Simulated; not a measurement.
# AlH3Se: vertical energies of changing the electron count from a Python script

What does it cost to change the electron count of AlH3Se? Wanted for AlH3Se: vertical energies of changing the electron count. SMILES: [AlH2][SeH].

Computed with the Python package of the program. Level of theory: Hartree-Fock/def2-SVP.

## 1. The structure

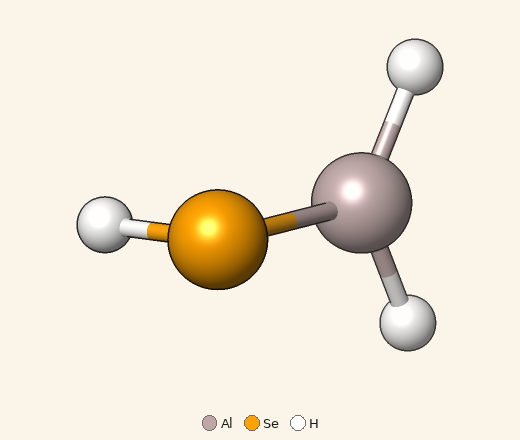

The starting structure, viewed from a chosen angle; aluminium light grey, selenium orange, hydrogen white.

The script holds or builds the structure itself.

## 2. The script

The input, ip.py:

```python
"""Vertical ionisation energy of AlH3Se."""

import dft as az


def energy_of(molecule, charge=0, unpaired=0):
    calc = molecule.calculation().basis(gaussian="def2-SVP").functional("hf")
    if charge:
        calc = calc.charge(charge)
    if unpaired:
        calc = calc.spin("collinear", total=unpaired)
    report = calc.run(threads=1).report
    if report["published_state_doubts"]:
        print("  doubts:", report["published_state_doubts"])
    return report["free_energy_ev"]

geometry_ang = [
    ("Al", [-0.5101, -0.5043, 0.0501]),
    ("Se", [0.458, 1.7126, 0.0236]),
    ("H", [-0.7695, -1.2472, 1.4013]),
    ("H", [-0.9782, -1.1076, -1.3338]),
    ("H", [1.8496, 1.0728, -0.1827]),
]
alh3se = az.Crystal.molecule()
for symbol, xyz in geometry_ang:
    alh3se = alh3se.atom(symbol, xyz)

# total-energy differences at one geometry
parent = energy_of(alh3se, 0, 0)
cation = energy_of(alh3se, 1, 1)
print(f"E(N)   = {parent:.5f} eV")
print(f"E(N-1) = {cation:.5f} eV  (1 unpaired)")
print(f"vertical ionisation energy {cation - parent:.3f} eV")
```

## 3. Launch

Command:

```
$ python ip.py
```

Standard output:

```text
E(N)   = -71923.79516 eV
E(N-1) = -71915.60654 eV  (1 unpaired)
vertical ionisation energy 8.189 eV
```

Wall time 2.1 s (1 thread of Arm Neoverse V2, shared host); peak memory 0.18 GiB.

## 4. Run by run

The 2 runs, in the order started:

| run | system | unpaired or total moment | energy (eV) | <S²> | SCF cycles | CPU time (s) |
| --- | --- | --- | --- | --- | --- | --- |
| 1 | AlH3Se | not set | -71923.7952 | 0.00 | 11 | 0.45 |
| 2 | AlH3Se, charge +1 | 1 | -71915.6065 | 0.76 | 43 | 1.2 |

Totals carry meaning only in balanced differences at one level of theory.

## 5. Results

```
                  quantity     value
vertical ionisation energy  8.189 eV
             runs compared         2
```

**Reading.** The ionisation energy is a difference of two total energies at the neutral geometry. At this unrelaxed geometry removing an electron costs 8.19 eV. Caveats:
- The geometry is a force-field or estimated start, not a minimum of this method, and the basis set is short of its limit. All parts are taken at fixed geometry, without zero-point energy. At an unrelaxed start these energies can be a whole eV from those at the minimum, and a small affinity can change sign.
